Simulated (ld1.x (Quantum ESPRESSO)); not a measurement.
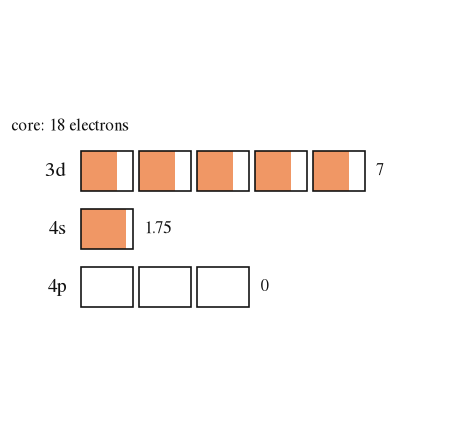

Fig. 1: The valence shells of the reference configuration: a box for each of the 2l + 1 orbitals, shaded by the share of the shell that is filled, with the electron count at the right.

# Pseudopotential generation: Co (part 1 of 2)

- system: cobalt (Co, Z = 27), core [Ar], reference valence 3d7 4s1.75 4p0 (an ion of charge +0.25), valence charge 9.
- method: PAW potential, revPBE, scalar-relativistic, made with ld1.x (Quantum ESPRESSO) 7.5

**Input file**
```
 &input
   title='Co', zed=27., rel=1, dft='REVPBE', iswitch=3,
   config='[Ar] 3d7 4s1.75 4p0',
   nld=3, rlderiv=2.65, eminld=-3.0, emaxld=5.0, deld=0.02
 /
 &inputp
   pseudotype=3, lpaw=.true., tm=.true., lloc=-1, rcloc=0.75,
   nlcc=.true., new_core_ps=.true.,
   which_augfun='PSQ', rmatch_augfun_nc=.true.,
   file_pseudopw='Co.UPF', file_wfcaegen='ae.wfc', file_wfcncgen='nc.wfc', file_beta='beta', file_chi='chi', file_wfcusgen='us.wfc'
 /
6
4S  1  0   1.75   0.00  1.80  2.45  0.0
4S  1  0   0.00   2.50  1.80  2.45  0.0
4P  2  1   0.00   0.00  0.85  0.95  0.0
4P  2  1   0.00   2.05  0.85  0.95  0.0
3D  3  2   7.00   0.00  0.85  1.10  0.0
3D  3  2   0.00   2.35  0.85  1.10  0.0
 &test
   configts(1)='3d7 4s1.75 4p0'
 /
```

**Input of the test run**
```
 &input
   title='Co', zed=27., rel=1, dft='REVPBE', iswitch=2,
   config='[Ar] 3d7 4s1.75 4p0'
 /
 &test
   file_pseudo='Co.UPF', nconf=8,
   configts(1)='3d7 4s1.75 4p0',
   configts(2)='3d7 4s2 4p0',
   configts(3)='3d7 4s1 4p0',
   configts(4)='3d7 4s0 4p0',
   configts(5)='3d7 4s0 4p1',
   configts(6)='3d6 4s2 4p1',
   configts(7)='3d6 4s0 4p0',
   configts(8)='3d8 4s1 4p0'
 /
```

Launched with:
```bash
ld1.x < Co.in > Co.out
```

**The program's output**
```
     Program LD1 v.7.5
     --------------------------- All-electron run ----------------------------

     Co
     scalar relativistic calculation

     atomic number is 27.00
     dft =REVPBE   lsd =0 sic =0 latt =0  beta=0.20 tr2=1.0E-14
     Exchange-correlation= REVPBE
                           (   1   4   4   4   0   0   0)
     mesh =1193 r(mesh) =  99.89935 a.u. xmin = -7.00 dx = 0.01250
     1 Ry =  13.60569312 eV, c = 137.03599908

     n l     nl                  e(Ry)          e(Ha)          e(eV)
     1 0     1S 1( 2.00)      -558.2811      -279.1406     -7595.8018
     2 0     2S 1( 2.00)       -66.2316       -33.1158      -901.1268
     2 1     2P 1( 6.00)       -56.7319       -28.3659      -771.8764
     3 0     3S 1( 2.00)        -7.6805        -3.8402      -104.4980
     3 1     3P 1( 6.00)        -4.9743        -2.4871       -67.6787
     3 2     3D 1( 7.00)        -0.7483        -0.3742       -10.1814
     4 0     4S 1( 1.75)        -0.5229        -0.2614        -7.1138
     4 1     4P 1( 0.00)        -0.1946        -0.0973        -2.6482

     final scf error:  9.8E-15 reached in  25 iterations

     Etot =   -2786.465824 Ry,   -1393.232912 Ha,  -37911.798894 eV

     Ekin =    2822.459428 Ry,    1411.229714 Ha,   38401.516826 eV
     Encl =   -6670.877265 Ry,   -3335.438632 Ha,  -90761.908923 eV
     Eh   =    1180.781975 Ry,     590.390988 Ha,   16065.357202 eV
     Exc  =    -118.829962 Ry,     -59.414981 Ha,   -1616.763999 eV

     normalization and overlap integrals

     s(1S/1S) =  1.000000  <r> =   0.0562  <r2> =    0.0042  r(max) =   0.0366
     s(2S/2S) =  1.000000  <r> =   0.2554  <r2> =    0.0770  r(max) =   0.2131
     s(2P/2P) =  1.000000  <r> =   0.2249  <r2> =    0.0621  r(max) =   0.1723
     s(3S/3S) =  1.000000  <r> =   0.7736  <r2> =    0.6911  r(max) =   0.6648
     s(3P/3P) =  1.000000  <r> =   0.8161  <r2> =    0.7863  r(max) =   0.6816
     s(3D/3D) =  1.000000  <r> =   1.0650  <r2> =    1.5301  r(max) =   0.6731
     s(4S/4S) =  1.000000  <r> =   2.8215  <r2> =    9.2582  r(max) =   2.2914
     s(4P/4P) =  1.000000  <r> =   4.0681  <r2> =   19.7593  r(max) =   3.0931

     ------------------------ End of All-electron run ------------------------

     --------------------- Generating PAW atomic setup --------------------

      Generating local potential from pseudized AE potential:
      Matching radius rcloc =   0.7500

      Local pseudo, rcloc= 0.744 Estimated cut-off energy=    44.32 Ry

      Computing core charge for nlcc:

       r > 0.44 : true rho core
      Core charge pseudized with two Bessel functions
      Integrated core pseudo-charge :  11.61
      Wfc-us  4S rcutus= 2.470  Estimated cut-off energy=     7.44 Ry
      Wfc-us  4S rcutus= 2.470  Estimated cut-off energy=    15.49 Ry
      Wfc-us  4P rcutus= 0.955  Estimated cut-off energy=   110.91 Ry
      Wfc-us  4P rcutus= 0.955  Estimated cut-off energy=   128.52 Ry
      Wfc-us  3D rcutus= 1.110  Estimated cut-off energy=    92.88 Ry
      Wfc-us  3D rcutus= 1.110  Estimated cut-off energy=   124.05 Ry

     Required augmentation: PSQ   radius:    2.450000

     Q pseudized with Bessel functions
     Expected ecutrho=     567.0309 due to l1=  2   l2=  2

     Estimated PAW energy = -161.628248 Ryd

     The PAW screened D coefficients
     1.67882     1.85461     0.00000     0.00000     0.00000     0.00000
     1.85461     2.21626     0.00000     0.00000     0.00000     0.00000
     0.00000     0.00000     0.12452     0.57600     0.00000     0.00000
     0.00000     0.00000     0.57600     2.64433     0.00000     0.00000
     0.00000     0.00000     0.00000     0.00000    -1.13880    -0.62416
     0.00000     0.00000     0.00000     0.00000    -0.62416    -0.29177

     The PAW descreened D coefficients (US)
     0.85629     0.90981     0.00000     0.00000     0.00000     0.00000
     0.90981     1.93145     0.00000     0.00000     0.00000     0.00000
     0.00000     0.00000     0.05556     0.20131     0.00000     0.00000
     0.00000     0.00000     0.20131     0.65310     0.00000     0.00000
     0.00000     0.00000     0.00000     0.00000     5.45382     4.79979
     0.00000     0.00000     0.00000     0.00000     4.79979     4.11769

     ------------------- End of pseudopotential generation -------------------

     --------------------------- All-electron run ----------------------------

     Co
     scalar relativistic calculation

     atomic number is 27.00
     dft = SLA  PW   REVX PBC   lsd =0 sic =0 latt =0  beta=0.20 tr2=1.0E-14
     Exchange-correlation=  SLA  PW   REVX PBC
                           (   1   4   4   4   0   0   0)
     mesh =1193 r(mesh) =  99.89935 a.u. xmin = -7.00 dx = 0.01250
     1 Ry =  13.60569312 eV, c = 137.03599908

     n l     nl                  e(Ry)          e(Ha)          e(eV)
     1 0     1S 1( 2.00)      -558.2811      -279.1406     -7595.8018
     2 0     2S 1( 2.00)       -66.2316       -33.1158      -901.1268
     2 1     2P 1( 6.00)       -56.7319       -28.3659      -771.8764
     3 0     3S 1( 2.00)        -7.6805        -3.8402      -104.4980
     3 1     3P 1( 6.00)        -4.9743        -2.4871       -67.6787
     3 2     3D 1( 7.00)        -0.7483        -0.3742       -10.1814
     4 0     4S 1( 1.75)        -0.5229        -0.2614        -7.1138
     4 1     4P 1( 0.00)        -0.1946        -0.0973        -2.6482

     final scf error:  9.8E-15 reached in  25 iterations

     Etot =   -2786.465824 Ry,   -1393.232912 Ha,  -37911.798894 eV

     Ekin =    2822.459428 Ry,    1411.229714 Ha,   38401.516826 eV
     Encl =   -6670.877265 Ry,   -3335.438632 Ha,  -90761.908923 eV
     Eh   =    1180.781975 Ry,     590.390988 Ha,   16065.357202 eV
     Exc  =    -118.829962 Ry,     -59.414981 Ha,   -1616.763999 eV

     normalization and overlap integrals

     s(1S/1S) =  1.000000  <r> =   0.0562  <r2> =    0.0042  r(max) =   0.0366
     s(2S/2S) =  1.000000  <r> =   0.2554  <r2> =    0.0770  r(max) =   0.2131
     s(2P/2P) =  1.000000  <r> =   0.2249  <r2> =    0.0621  r(max) =   0.1723
     s(3S/3S) =  1.000000  <r> =   0.7736  <r2> =    0.6911  r(max) =   0.6648
     s(3P/3P) =  1.000000  <r> =   0.8161  <r2> =    0.7863  r(max) =   0.6816
     s(3D/3D) =  1.000000  <r> =   1.0650  <r2> =    1.5301  r(max) =   0.6731
     s(4S/4S) =  1.000000  <r> =   2.8215  <r2> =    9.2582  r(max) =   2.2914
     s(4P/4P) =  1.000000  <r> =   4.0681  <r2> =   19.7593  r(max) =   3.0931

     ------------------------ End of All-electron run ------------------------

     Computing logarithmic derivative in   2.64569

       Warning: n=2, l=1 expected 0 nodes, found 1
       Setting wfc to zero for this iteration
       (This warning will only be printed once per wavefunction)

       Zero norm: self consistency problem; state:  3 (l=  1, j=0.0)
     Computing logarithmic derivative in   2.64569
     Computing the partial wave expansion
     R is outside the sphere for l=    0 j= 0.00
     R is outside the sphere for l=    0 j= 0.00
     R is outside the sphere for l=    1 j= 0.00
     R is outside the sphere for l=    1 j= 0.00
     R is outside the sphere for l=    2 j= 0.00
     R is outside the sphere for l=    2 j= 0.00

     ---------------------- Testing the pseudopotential ----------------------

     Co
     scalar relativistic calculation

     atomic number is 27.00   valence charge is  9.00
     dft = SLA  PW   REVX PBC   lsd =0 sic =0 latt =0  beta=0.20 tr2=1.0E-14
     mesh =1193 r(mesh) =  99.89935 xmin = -7.00 dx = 0.01250

     n l     nl             e AE (Ry)        e PS (Ry)    De AE-PS (Ry)
     3 2     3D   1( 7.00)       -0.74832       -0.74833        0.00001
     1 0     4S   1( 1.75)       -0.52285       -0.52285        0.00000
     2 1     4P   1( 0.00)       -0.19464       -0.19464        0.00000

     eps = 3.9E-15  iter =  4

     Etot =   -2786.465824 Ry,   -1393.232912 Ha,  -37911.798894 eV
     Etotps =  -161.628289 Ry,     -80.814145 Ha,   -2199.064900 eV

     Ekin =     116.709554 Ry,      58.354777 Ha,    1587.914382 eV
     Encl =    -213.931927 Ry,    -106.965964 Ha,   -2910.692149 eV
     Ehrt =      54.424030 Ry,      27.212015 Ha,     740.476651 eV
     Ecxc =    -118.829946 Ry,     -59.414973 Ha,   -1616.763784 eV
     (Ecc =     -29.124764 Ry,     -14.562382 Ha,    -396.262598 eV)

     ---------------------- End of pseudopotential test ----------------------
```

**Output of the test run (extracts)**
```
     ---------------------- Testing the pseudopotential ----------------------

     Co
     scalar relativistic calculation

     atomic number is 27.00   valence charge is  9.00
     dft =SLA  PW   REVX PBC   lsd =0 sic =0 latt =0  beta=0.20 tr2=1.0E-14
     mesh =1193 r(mesh) =  99.89935 xmin = -7.00 dx = 0.01250

     n l     nl             e AE (Ry)        e PS (Ry)    De AE-PS (Ry)
     3 2     3D   1( 7.00)       -0.74832       -0.74833        0.00001
     1 0     4S   1( 1.75)       -0.52285       -0.52285        0.00000
     2 1     4P   1( 0.00)       -0.19464       -0.19464        0.00000

     eps = 3.9E-15  iter =  4

     Etot =   -2786.465824 Ry,   -1393.232912 Ha,  -37911.798894 eV
     Etotps =  -161.628289 Ry,     -80.814145 Ha,   -2199.064900 eV

     Ekin =     116.709554 Ry,      58.354777 Ha,    1587.914382 eV
     Encl =    -213.931927 Ry,    -106.965964 Ha,   -2910.692149 eV
     Ehrt =      54.424030 Ry,      27.212015 Ha,     740.476651 eV
     Ecxc =    -118.829946 Ry,     -59.414973 Ha,   -1616.763784 eV
     (Ecc =     -29.124764 Ry,     -14.562382 Ha,    -396.262598 eV)

     ---------------------- End of pseudopotential test ----------------------

     ---------------------- Testing the pseudopotential ----------------------

     Co
     scalar relativistic calculation

     atomic number is 27.00   valence charge is  9.00
     dft =SLA  PW   REVX PBC   lsd =0 sic =0 latt =0  beta=0.20 tr2=1.0E-14
     mesh =1193 r(mesh) =  99.89935 xmin = -7.00 dx = 0.01250

     n l     nl             e AE (Ry)        e PS (Ry)    De AE-PS (Ry)
     3 2     3D   1( 7.00)       -0.59870       -0.59900        0.00030
     1 0     4S   1( 2.00)       -0.39707       -0.39702       -0.00004
     2 1     4P   1( 0.00)       -0.09181       -0.09181        0.00000

     eps = 4.9E-15  iter = 12

     Etot =   -2786.580688 Ry,   -1393.290344 Ha,  -37913.361707 eV
     Etotps =  -161.743164 Ry,     -80.871582 Ha,   -2200.627853 eV
     dEtot_ae =      -0.114865 Ry
     dEtot_ps =      -0.114875 Ry,   Delta E=       0.000010 Ry

     Ekin =     116.762908 Ry,      58.381454 Ha,    1588.640297 eV
     Encl =    -215.325603 Ry,    -107.662801 Ha,   -2929.654074 eV
     Ehrt =      55.736839 Ry,      27.868420 Ha,     758.338334 eV
     Ecxc =    -118.917309 Ry,     -59.458654 Ha,   -1617.952410 eV
     (Ecc =     -29.124764 Ry,     -14.562382 Ha,    -396.262598 eV)

     ---------------------- End of pseudopotential test ----------------------

     ---------------------- Testing the pseudopotential ----------------------

     Co
     scalar relativistic calculation

     atomic number is 27.00   valence charge is  9.00
     dft =SLA  PW   REVX PBC   lsd =0 sic =0 latt =0  beta=0.20 tr2=1.0E-14
     mesh =1193 r(mesh) =  99.89935 xmin = -7.00 dx = 0.01250

     n l     nl             e AE (Ry)        e PS (Ry)    De AE-PS (Ry)
     3 2     3D   1( 7.00)       -1.23997       -1.23917       -0.00080
     1 0     4S   1( 1.00)       -0.92811       -0.92832        0.00022
     2 1     4P   1( 0.00)       -0.54221       -0.54221        0.00000

     eps = 6.6E-15  iter = 10

     Etot =   -2785.924136 Ry,   -1392.962068 Ha,  -37904.428859 eV
     Etotps =  -161.086474 Ry,     -80.543237 Ha,   -2191.693130 eV
     dEtot_ae =       0.541688 Ry
     dEtot_ps =       0.541815 Ry,   Delta E=      -0.000128 Ry

     Ekin =     116.345421 Ry,      58.172711 Ha,    1582.960100 eV
     Encl =    -209.212893 Ry,    -104.606447 Ha,   -2846.486424 eV
     Ehrt =      50.333216 Ry,      25.166608 Ha,     684.818285 eV
     Ecxc =    -118.552218 Ry,     -59.276109 Ha,   -1612.985092 eV
     (Ecc =     -29.124764 Ry,     -14.562382 Ha,    -396.262598 eV)

     ---------------------- End of pseudopotential test ----------------------

     ---------------------- Testing the pseudopotential ----------------------

     Co
     scalar relativistic calculation

     atomic number is 27.00   valence charge is  9.00
     dft =SLA  PW   REVX PBC   lsd =0 sic =0 latt =0  beta=0.20 tr2=1.0E-14
     mesh =1193 r(mesh) =  99.89935 xmin = -7.00 dx = 0.01250

     n l     nl             e AE (Ry)        e PS (Ry)    De AE-PS (Ry)
     3 2     3D   1( 7.00)       -1.98036       -1.97945       -0.00091
     1 0     4S   1( 0.00)       -1.52786       -1.52848        0.00061
     2 1     4P   1( 0.00)       -1.07504       -1.07504        0.00000

     eps = 2.8E-15  iter =  9

     Etot =   -2784.702616 Ry,   -1392.351308 Ha,  -37887.809231 eV
     Etotps =  -159.864420 Ry,     -79.932210 Ha,   -2175.066233 eV
     dEtot_ae =       1.763208 Ry
     dEtot_ps =       1.763869 Ry,   Delta E=      -0.000662 Ry

     Ekin =     115.231149 Ry,      57.615575 Ha,    1567.799652 eV
     Encl =    -201.671852 Ry,    -100.835926 Ha,   -2743.885324 eV
     Ehrt =      44.738806 Ry,      22.369403 Ha,     608.702460 eV
     Ecxc =    -118.162523 Ry,     -59.081261 Ha,   -1607.683021 eV
     (Ecc =     -29.124764 Ry,     -14.562382 Ha,    -396.262598 eV)

     ---------------------- End of pseudopotential test ----------------------
```

(Continued in part 2.) Outcome of the run: generated, but the overlap operator is not positive, so unusable; ld1.x warns of wrong node counts.

Run time: the run behind this took 4.3 s on one thread (processor not recorded).
